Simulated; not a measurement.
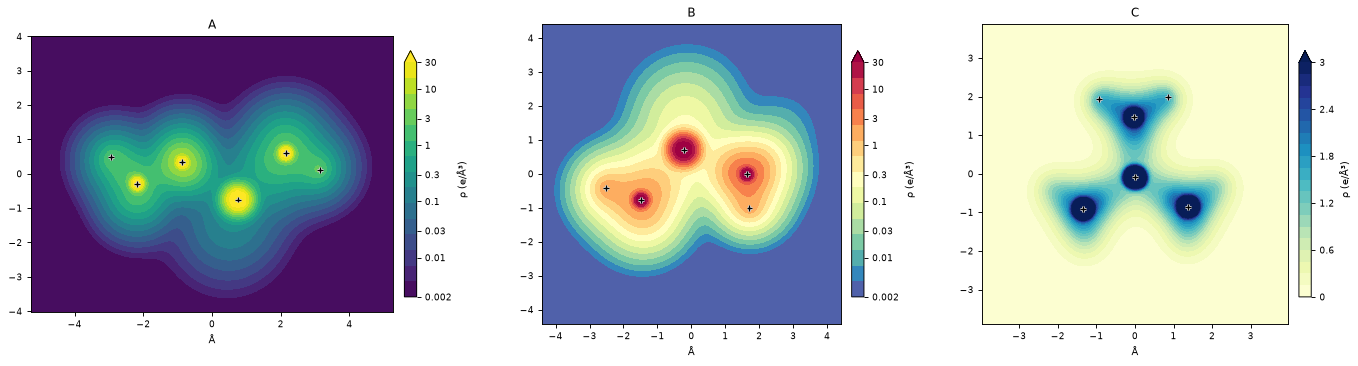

The electron density of 3 systems, each on a plane through atoms (crosses mark nuclei in the plane).

The calculation used an electronic-structure code, RKS PBE0-D4/def2-TZVPP.

System 1: C₃H₉B···SiH₄, the plane of atoms C3, B1 and C4. The reactant side of a reaction path; geometry: PBE0-D4/def2-TZVP.

```
atom    x (Å)    y (Å)    z (Å)
   B  -0.5433  -0.1934  -0.8191
   C   0.6994   0.4311  -1.5490
   C  -1.7721   0.7143  -0.4532
   C  -0.6324  -1.7491  -0.6204
  Si   1.5263   0.5388   2.3729
   H   0.2741   0.0129   1.7729
   H   1.1958   1.6599   3.2884
   H   2.4284   1.0219   1.2984
   H   2.1950  -0.5451   3.1360
   H   1.6256  -0.1341  -1.4203
   H   0.4755   0.4048  -2.6264
   H   0.8809   1.4807  -1.3055
   H  -2.4257   0.7337  -1.3385
   H  -2.3847   0.3272   0.3645
   H  -1.5127   1.7558  -0.2482
   H   0.3372  -2.2420  -0.5151
   H  -1.0824  -2.1597  -1.5370
   H  -1.2851  -2.0576   0.1998
```

System 2: C₂H₇AlCl₂O, the plane of atoms Al1, C2 and H8. The reactant side of a reaction path; geometry: PBE0-D4/def2-TZVP.

```yaml
atoms:
  - { symbol: Al, position_ang: [-0.8340, -0.4217, 0.3471] }
  - { symbol: C, position_ang: [0.0241, -1.6576, 1.5731] }
  - { symbol: Cl, position_ang: [-1.6005, -1.2264, -1.4780] }
  - { symbol: Cl, position_ang: [-1.9898, 1.1944, 1.1027] }
  - { symbol: H, position_ang: [1.3870, -0.0115, -0.6639] }
  - { symbol: O, position_ang: [0.6806, 0.5759, -0.3728] }
  - { symbol: C, position_ang: [0.4845, 1.6322, -1.3375] }
  - { symbol: H, position_ang: [-0.7217, -2.3114, 2.0346] }
  - { symbol: H, position_ang: [0.7446, -2.3117, 1.0716] }
  - { symbol: H, position_ang: [0.5423, -1.1355, 2.3823] }
  - { symbol: H, position_ang: [0.1352, 1.2144, -2.2816] }
  - { symbol: H, position_ang: [1.4217, 2.1727, -1.4620] }
  - { symbol: H, position_ang: [-0.2742, 2.2861, -0.9154] }
```

System 3: C₂H₈AlBClF₂N, the plane of atoms C3, Al1 and N6. A transition-state structure; geometry: PBE0-D4/def2-TZVP.

```xyz
16

Al   -0.8367   -0.1687   -0.1653
C     0.2976   -1.1133    1.2122
C    -0.6410   -0.7099   -2.0227
Cl   -2.7875    0.1289    0.6435
B     1.1569    0.9439    0.8782
N     0.0596    1.6001    0.0966
F     2.2600    0.6602    0.1848
F     1.2540    1.2181    2.1739
H     1.3728   -1.2897    1.2594
H    -0.0913   -2.0788    0.8430
H    -0.0859   -0.9949    2.2263
H     0.4076   -0.7061   -2.3376
H    -1.1963   -0.0525   -2.6985
H    -1.0212   -1.7231   -2.1841
H    -0.5194    2.2284    0.6420
H     0.3707    2.0574   -0.7519
```

Match each panel to its system.

Answer. Panel A is system 2, C₂H₇AlCl₂O: the plane holds Al, C, O and H. C–O (1.44 Å): the density is about 1.9 e/Å³ at the midpoint, with its minimum of 1.5 e/Å³ about 0.5 Å from C. Panel B is system 3, C₂H₈AlBClF₂N: the plane holds Al, C, N and H. C–Al (1.94 Å): ρ at the midpoint is about 0.74 e/Å³. Panel C is system 1, C₃H₉B···SiH₄: the plane holds B, C and H. C–B (1.57 Å): ρ at the midpoint is about 1.4 e/Å³.

Timing: 3 timed runs behind this (PBE0-D4/def2-TZVPP; inputs of 13 to 18 atoms) took 2.2 to 11 s of wall time each, on one NVIDIA H100 GPU, with 4 threads of AMD EPYC 7R13. Launch command of the longest: `dft run in.yaml --threads 4 --pin off --events-out ev --progress --plain --max-ram 66560MiB --backend cuda --devices 0, --max-vram 37GiB`. The hosts and some GPUs were shared, so the times are rough. The program was a development build.
